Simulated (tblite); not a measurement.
# Run report: CH4F2OSi, geometry relaxation (part 1 of 2)

- system: CH4F2OSi
- method: GFN1-xTB, R-SCC (tblite 0.8.0)

The geometry comes from this level: PBE0-D4/def2-TZVP.

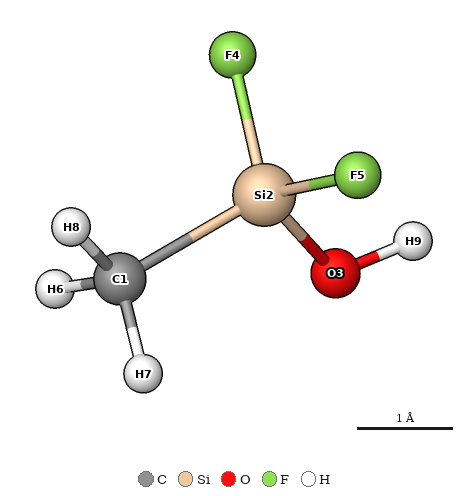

Figure 1. The starting structure (ball-and-stick view, seen at a tilt; atoms are numbered from 1 in the order of the input).

## Input file (job.py)
```python
"""GFN1-xTB geometry optimisation"""
import json
import numpy as np
from tblite.interface import Calculator
from tblite.interface import symbols_to_numbers
from scipy.optimize import minimize

symbols = list(map(str, np.loadtxt("start.xyz", skiprows=2, usecols=0, dtype=str, ndmin=1)))
numbers = np.array(symbols_to_numbers(symbols))
positions = np.loadtxt("start.xyz", skiprows=2, usecols=(1, 2, 3), ndmin=2) / 0.529177210903

calc = Calculator("GFN1-xTB", numbers, positions, charge=0, uhf=0)
calc.set("verbosity", 0)
calc.set("accuracy", 0.01)
last, frames, energies, grads = [None], [], [], []

def fun(x):
    calc.update(x.reshape(-1, 3))
    last[0] = calc.singlepoint(last[0])
    return float(last[0].get('energy')), last[0].get('gradient').ravel()

def show(x):
    e, g = fun(x)
    frames.append(x.reshape(-1, 3).tolist())
    energies.append(e)
    grads.append(g.reshape(-1, 3).tolist())
    print(f"{len(energies) - 1:4d} {e:16.9f} {np.abs(g).max():12.3e} {np.linalg.norm(g):12.3e}")

print("step      energy/Eh       max grad     grad norm")
show(positions.ravel())
opt = minimize(fun, positions.ravel(), jac=True, method="BFGS", callback=show, options={"gtol": 3e-05, "maxiter": 500})
print("converged:", opt.success, "-", opt.message)
fun(opt.x)
wfn = last[0]
final = opt.x.reshape(-1, 3)
print("final geometry (angstrom)")
for s, p in zip(symbols, final * 0.529177210903):
    print(f"{s:<2} {p[0]:12.6f} {p[1]:12.6f} {p[2]:12.6f}")
print(f"Energy: {wfn.get('energy') * 27.211386:.8f} eV")
eps = np.atleast_2d(wfn.get("orbital-energies")) * 27.211386
occ = np.atleast_2d(wfn.get("orbital-occupations"))
filled = occ.sum(axis=0) if eps.shape[0] == 1 else occ[0]
homo = np.nonzero(filled > 0.5)[0].max()
print(f"HOMO {eps[0, homo]:.4f} eV")
if homo + 1 < eps.shape[1]:
    print(f"LUMO {eps[0, homo + 1]:.4f} eV, gap {eps[0, homo + 1] - eps[0, homo]:.4f} eV")
mu = wfn.get("dipole") * 2.541746
print(f"|mu|: {np.linalg.norm(mu):.4f} D, components " + " ".join(f"{c:.4f}" for c in mu))
q = wfn.get("charges")
print("Charges:", " ".join(f"{s}{i + 1}={c:+.4f}" for i, (s, c) in enumerate(zip(symbols, q))))
out = {k: np.asarray(wfn.get(k)).tolist() for k in ("energy", "gradient", "charges", "dipole", "orbital-energies", "orbital-occupations")}
out.update(symbols=symbols, positions=(positions * 0.529177210903).tolist(), final=final.tolist(), frames=frames, step_energies=energies, grads=grads, success=bool(opt.success))
json.dump(out, open("results.json", "w"))
```

## File start.xyz
```
9
start geometry
C     -1.189400     0.338900    -0.162200
Si     0.580100    -0.130700    -0.192500
O      1.083400    -0.479900     1.308000
F      0.827400    -1.374000    -1.151900
F      1.471900     1.032700    -0.807900
H     -1.795500    -0.480100     0.229600
H     -1.342100     1.213300     0.473300
H     -1.540100     0.577500    -1.168100
H      1.992700    -0.743900     1.454700
```

Command:
```bash
python job.py
```

## What the program printed
```
step      energy/Eh       max grad     grad norm
   0    -21.329193549    1.880e-02    3.038e-02
   1    -21.329938967    1.070e-02    2.104e-02
   2    -21.330993444    1.195e-02    2.041e-02
   3    -21.331892487    1.253e-02    2.480e-02
   4    -21.333210777    1.828e-02    2.595e-02
   5    -21.334159474    1.620e-02    2.247e-02
   6    -21.334767572    8.965e-03    1.771e-02
   7    -21.335380968    7.250e-03    1.582e-02
   8    -21.335703792    6.816e-03    1.523e-02
   9    -21.336054048    7.310e-03    1.357e-02
  10    -21.336377082    5.255e-03    1.296e-02
  11    -21.336731896    6.373e-03    1.375e-02
  12    -21.337119697    5.958e-03    1.298e-02
  13    -21.337423323    4.947e-03    1.001e-02
  14    -21.337588269    3.192e-03    8.555e-03
  15    -21.337727867    6.225e-03    1.210e-02
  16    -21.337803819    3.566e-03    9.109e-03
  17    -21.337934924    4.070e-03    9.252e-03
  18    -21.338130549    3.481e-03    7.535e-03
  19    -21.338223951    1.707e-03    3.902e-03
  20    -21.338238473    9.744e-04    2.601e-03
  21    -21.338251885    1.358e-03    2.791e-03
  22    -21.338266940    1.575e-03    3.785e-03
  23    -21.338292258    1.797e-03    4.845e-03
  24    -21.338332778    1.871e-03    5.661e-03
  25    -21.338384336    2.325e-03    5.650e-03
  26    -21.338416436    2.104e-03    4.370e-03
  27    -21.338449906    1.650e-03    3.723e-03
  28    -21.338476423    1.896e-03    4.102e-03
  29    -21.338509036    1.763e-03    4.286e-03
  30    -21.338533853    2.255e-03    4.814e-03
  31    -21.338544451    8.116e-04    1.791e-03
  32    -21.338550509    7.406e-04    1.515e-03
  33    -21.338553934    8.024e-04    1.664e-03
  34    -21.338559399    8.326e-04    1.887e-03
  35    -21.338567288    9.374e-04    1.883e-03
  36    -21.338572933    6.789e-04    1.367e-03
  37    -21.338575557    3.936e-04    7.384e-04
  38    -21.338576378    2.047e-04    5.133e-04
  39    -21.338576781    2.155e-04    4.725e-04
  40    -21.338577265    2.143e-04    4.092e-04
  41    -21.338577599    1.250e-04    2.584e-04
  42    -21.338577707    4.068e-05    1.300e-04
  43    -21.338577732    4.081e-05    1.069e-04
  44    -21.338577752    4.276e-05    1.127e-04
  45    -21.338577785    5.480e-05    1.229e-04
  46    -21.338577832    5.997e-05    1.117e-04
  47    -21.338577855    3.399e-05    6.067e-05
  48    -21.338577861    6.922e-06    1.312e-05
converged: True - Optimization terminated successfully.
final geometry (angstrom)
C     -1.175147     0.331844    -0.139672
Si     0.661708    -0.137392    -0.297820
O      1.312226    -0.512330     1.107088
F      0.807125    -1.355214    -1.306627
F      1.455890     1.067671    -0.960413
H     -1.783660    -0.478751     0.270916
H     -1.335212     1.195701     0.511529
H     -1.616741     0.588995    -1.106225
H      1.762211    -0.746724     1.904223
Energy: -580.65227888 eV
HOMO -12.3666 eV
LUMO -4.0347 eV, gap 8.3319 eV
|mu|: 3.1318 D, components -0.6235 -0.2699 3.0572
Charges: C1=-0.1400 Si2=+0.6049 O3=-0.4826 F4=-0.2386 F5=-0.2386 H6=+0.0400 H7=+0.0400 H8=+0.0440 H9=+0.3708
```

## Trajectory as extended XYZ (Å, eV, eV/Å), 23 of the 49 frames kept, from step=0 to step=48
```
9
Properties=species:S:1:pos:R:3:forces:R:3 step=0 energy=-580.39692
C    -1.1894    0.3389   -0.1622   -0.6234   0.1657   0.0152
Si    0.5801   -0.1307   -0.1925    0.9668  -0.2567  -0.0086
O     1.0834   -0.4799    1.3080    0.5940  -0.1176  -0.2877
F     0.8274   -1.3740   -1.1519    0.0237  -0.0932  -0.1175
F     1.4719    1.0327   -0.8079    0.0743   0.0960  -0.0901
H    -1.7955   -0.4801    0.2296   -0.2636   0.1107  -0.0169
H    -1.3421    1.2133    0.4733   -0.2814   0.0403  -0.0282
H    -1.5401    0.5775   -1.1681   -0.2685   0.0653   0.0469
H     1.9927   -0.7439    1.4547   -0.2220  -0.0104   0.4870
9
Properties=species:S:1:pos:R:3:forces:R:3 step=2 energy=-580.44590
C    -1.2059    0.3432   -0.1616    0.3064  -0.0835   0.0015
Si    0.6100   -0.1384   -0.1941   -0.2275   0.0948  -0.2393
O     1.1022   -0.4833    1.2964    0.1430  -0.0240  -0.1000
F     0.8289   -1.3790   -1.1578    0.0659  -0.1368  -0.1646
F     1.4761    1.0376   -0.8124    0.1365   0.1250  -0.1275
H    -1.8076   -0.4762    0.2293   -0.2673   0.0582   0.0059
H    -1.3545    1.2160    0.4728   -0.2611   0.0819   0.0094
H    -1.5520    0.5806   -1.1671   -0.2480   0.0665   0.0000
H     1.9912   -0.7468    1.4775    0.3522  -0.1821   0.6147
9
Properties=species:S:1:pos:R:3:forces:R:3 step=4 energy=-580.50624
C    -1.2177    0.3462   -0.1606    0.5274  -0.1393  -0.0211
Si    0.6469   -0.1457   -0.2122   -0.9399   0.2887  -0.2659
O     1.1466   -0.4914    1.2701    0.2123  -0.0486  -0.0568
F     0.8355   -1.3946   -1.1774    0.0542   0.0391  -0.0890
F     1.4908    1.0525   -0.8276    0.0348  -0.0350  -0.1002
H    -1.8431   -0.4648    0.2286    0.0046   0.1139  -0.0442
H    -1.3908    1.2241    0.4715   -0.0489  -0.0842  -0.0720
H    -1.5865    0.5894   -1.1639   -0.0295  -0.0106   0.1274
H     2.0068   -0.7620    1.5546    0.1850  -0.1242   0.5219
9
Properties=species:S:1:pos:R:3:forces:R:3 step=7 energy=-580.56529
C    -1.2108    0.3444   -0.1608   -0.1910   0.0499   0.0148
Si    0.6348   -0.1390   -0.2365    0.1199  -0.0629   0.2187
O     1.2142   -0.5038    1.2303    0.0913   0.0289  -0.3728
F     0.8432   -1.3995   -1.1999   -0.1008   0.2999   0.0466
F     1.5015    1.0587   -0.8486   -0.2386  -0.2125  -0.0264
H    -1.8705   -0.4447    0.2235    0.2106  -0.0103  -0.0192
H    -1.4241    1.2222    0.4633    0.1894  -0.0900  -0.0306
H    -1.6173    0.5955   -1.1496    0.1671  -0.0498   0.0328
H     2.0175   -0.7801    1.6613   -0.2478   0.0467   0.1362
9
Properties=species:S:1:pos:R:3:forces:R:3 step=9 energy=-580.58361
C    -1.2090    0.3439   -0.1606   -0.1591   0.0401   0.0198
Si    0.6201   -0.1357   -0.2324    0.3759  -0.1057   0.0370
O     1.2324   -0.5052    1.2068    0.1606  -0.0452   0.0157
F     0.8393   -1.3830   -1.2019   -0.1410   0.1179  -0.0704
F     1.4903    1.0475   -0.8546   -0.1757  -0.0106  -0.0887
H    -1.8618   -0.4416    0.2214    0.0391  -0.1719   0.0673
H    -1.4179    1.2159    0.4598    0.1134   0.1059   0.1072
H    -1.6117    0.5933   -1.1443    0.0893  -0.0031  -0.1454
H     2.0066   -0.7812    1.6889   -0.3024   0.0726   0.0575
9
Properties=species:S:1:pos:R:3:forces:R:3 step=11 energy=-580.60205
C    -1.2139    0.3450   -0.1590    0.1115  -0.0340   0.0256
Si    0.6262   -0.1374   -0.2312   -0.0024   0.0109  -0.0752
O     1.2717   -0.5114    1.1765    0.1527  -0.0877   0.3277
F     0.8291   -1.3637   -1.2144   -0.1250  -0.1615  -0.2300
F     1.4728    1.0397   -0.8709   -0.0131   0.2562  -0.1708
H    -1.8587   -0.4447    0.2225   -0.0270  -0.1712   0.0838
H    -1.4137    1.2167    0.4615    0.0543   0.1340   0.1277
H    -1.6089    0.5926   -1.1455    0.0696   0.0014  -0.1382
H     1.9837   -0.7828    1.7434   -0.2205   0.0519   0.0494
9
Properties=species:S:1:pos:R:3:forces:R:3 step=13 energy=-580.62087
C    -1.2164    0.3451   -0.1551    0.1885  -0.0583   0.0529
Si    0.6377   -0.1403   -0.2326   -0.1187   0.0413  -0.0679
O     1.3319   -0.5236    1.1490   -0.0780   0.0068   0.0979
F     0.8091   -1.3478   -1.2438   -0.1000  -0.1990  -0.1514
F     1.4497    1.0440   -0.9020    0.0214   0.2544  -0.0869
H    -1.8569   -0.4556    0.2278    0.0472   0.0316   0.0110
H    -1.4072    1.2235    0.4694    0.0244  -0.0520  -0.0014
H    -1.6026    0.5919   -1.1522    0.1123  -0.0423   0.0872
H     1.9431   -0.7833    1.8225   -0.0970   0.0175   0.0586
9
Properties=species:S:1:pos:R:3:forces:R:3 step=15 energy=-580.62915
C    -1.2095    0.3426   -0.1502    0.1142  -0.0381   0.0528
Si    0.6396   -0.1406   -0.2340    0.1128  -0.0093  -0.1445
O     1.3538   -0.5284    1.1413   -0.3201   0.1276  -0.2938
F     0.7913   -1.3446   -1.2633   -0.0708  -0.0464   0.0310
F     1.4339    1.0552   -0.9204   -0.0411   0.0650   0.0470
H    -1.8481   -0.4627    0.2318    0.0557   0.1107  -0.0123
H    -1.3963    1.2241    0.4745   -0.0051  -0.1162  -0.0455
H    -1.5880    0.5881   -1.1530    0.0920  -0.0483   0.1668
H     1.9118   -0.7798    1.8563    0.0624  -0.0451   0.1985
9
Properties=species:S:1:pos:R:3:forces:R:3 step=17 energy=-580.63479
C    -1.2016    0.3398   -0.1461    0.0522  -0.0190   0.0359
Si    0.6417   -0.1405   -0.2387    0.2093  -0.0284  -0.1911
O     1.3591   -0.5289    1.1352   -0.1848   0.0723  -0.1603
F     0.7792   -1.3456   -1.2739   -0.0384   0.0404   0.1103
F     1.4247    1.0647   -0.9295   -0.0611  -0.0438   0.0984
H    -1.8413   -0.4642    0.2339    0.0397   0.0881   0.0013
H    -1.3899    1.2214    0.4764   -0.0089  -0.0932  -0.0253
H    -1.5767    0.5845   -1.1492    0.0557  -0.0339   0.1335
H     1.8933   -0.7775    1.8750   -0.0638   0.0174  -0.0028
9
Properties=species:S:1:pos:R:3:forces:R:3 step=20 energy=-580.64305
C    -1.1854    0.3346   -0.1397   -0.0073   0.0026  -0.0049
Si    0.6503   -0.1406   -0.2542    0.0088   0.0040  -0.0446
O     1.3325   -0.5217    1.1349   -0.0134   0.0092  -0.0390
F     0.7662   -1.3534   -1.2753    0.0477   0.0021   0.0112
F     1.4173    1.0779   -0.9279    0.0396  -0.0280   0.0069
H    -1.8292   -0.4629    0.2375    0.0037  -0.0235   0.0395
H    -1.3803    1.2134    0.4786    0.0121   0.0074   0.0440
H    -1.5581    0.5781   -1.1389   -0.0411   0.0134  -0.0175
H     1.8752   -0.7717    1.8680   -0.0501   0.0127   0.0044
9
Properties=species:S:1:pos:R:3:forces:R:3 step=22 energy=-580.64382
C    -1.1854    0.3346   -0.1396   -0.0184   0.0056  -0.0043
Si    0.6523   -0.1405   -0.2583   -0.0765   0.0160   0.0315
O     1.3309   -0.5209    1.1318    0.0375  -0.0158   0.0408
F     0.7689   -1.3536   -1.2746    0.0496  -0.0497  -0.0457
F     1.4197    1.0766   -0.9274    0.0707   0.0290  -0.0345
H    -1.8287   -0.4639    0.2402    0.0307   0.0048   0.0159
H    -1.3796    1.2133    0.4814    0.0233  -0.0232   0.0119
H    -1.5604    0.5787   -1.1391   -0.0360   0.0063   0.0225
H     1.8707   -0.7706    1.8685   -0.0810   0.0271  -0.0381
9
Properties=species:S:1:pos:R:3:forces:R:3 step=24 energy=-580.64562
C    -1.1852    0.3345   -0.1390   -0.0334   0.0092  -0.0010
Si    0.6533   -0.1395   -0.2675   -0.0853   0.0103   0.0877
O     1.3304   -0.5195    1.1229    0.0540  -0.0282   0.0962
F     0.7759   -1.3556   -1.2775    0.0357  -0.0593  -0.0777
F     1.4269    1.0756   -0.9301    0.0655   0.0521  -0.0617
H    -1.8240   -0.4667    0.2482    0.0587   0.0447  -0.0284
H    -1.3746    1.2113    0.4895    0.0312  -0.0585  -0.0434
H    -1.5660    0.5800   -1.1376   -0.0415  -0.0016   0.0885
H     1.8518   -0.7663    1.8741   -0.0849   0.0313  -0.0602
```

Time and hardware: the tblite run behind this (9 atoms in its input) took 2.5 s (wall time) on one thread of Intel Xeon at 2.5 GHz (Skylake/Cascade Lake). The host was shared with other jobs, which can slow a run.
